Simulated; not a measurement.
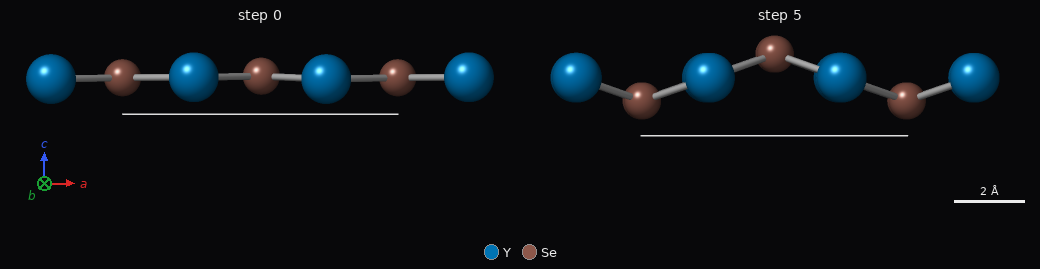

The structure of a free-standing layer of YSe (a generated structure, set up in P1) (coarse preliminary run) before (left) and after (right) a relaxation, at one scale.

A ball-and-stick model of the cell of the calculation, outlined in the plane, without the vacuum, seen along the b axis.

Level of theory: DFT PBE, scalar-relativistic, plane waves, PAW.

Input file:
```yaml
crystal:
  lattice:
    - [7.8777483853, 0.0791628689, 0.0]
    - [0.0395814345, 3.8580135717, 0.0]
    - [0.0, 0.0, 23.8]
  atoms:
    - { symbol: "Y", position: [0.2580745836, 0.4872011922, 0.2944766304] }
    - { symbol: "Y", position: [0.7392436109, 0.4935042555, 0.2922927653] }
    - { symbol: Se, position: [-0.0008794303, 0.0163468826, 0.2939068468] }
    - { symbol: Se, position: [0.5035612358, 0.0029476696, 0.2957943458] }
  periodic: [true, true, false]
basis:
  ecutwfc: 420
kpoints:
  mp_grid: { grid: [4, 6, 1] }
hamiltonian:
  xc: pbe
scf:
  occupations: { method: gaussian, width: 0.2 }
  lower_state_search: "off"
output:
  forces: true
  stress: true
  eigenvalues: true
relax:
  adjacent_minimum: "off"
  f_tol: 0.025
  max_steps: 60
  cell: { stress_2d_tol: 0.08 }
```

Command:
```bash
dft run input.yaml --threads 1 --pin off --max-ram 2048MiB --backend cpu --events-out ev --progress --plain --runs-dir out
```

**Describe what moved and what it gained.**

The run failed before the relaxation converged. After 5 geometry steps the energy has fallen by 82.1 meV per atom. The largest force component goes from 0.75 to 0.17 eV/Å. The largest move relative to the cell and the layer's centre is that of Se3, 0.66 Å along the normal (−c). By element the largest moves are Se 0.66 Å, Y 0.08 Å. In the plane the drawn cell goes a 7.878 → 7.577 Å (−3.8 %), b 3.858 → 3.944 Å (+2.2 %). Among the contacts that change: Y1–Se4 2.662 → 2.813 Å, Y2–Se4 2.678 → 2.806 Å, Y2–Se3 2.726 → 2.813 Å, Y2–Se3 (another image) 2.903 → 2.826 Å. Among the angles between lasting bonds that change: Y1–Se4–Y2 177.6° → 152.2°, Y1–Se4–Y2 176.4° → 152.2°, Y1–Se3–Y2 176.8° → 152.8°. The run took 3.8 min on 1 thread of Arm Neoverse V2, on a shared host, peak memory 0.77 GiB.
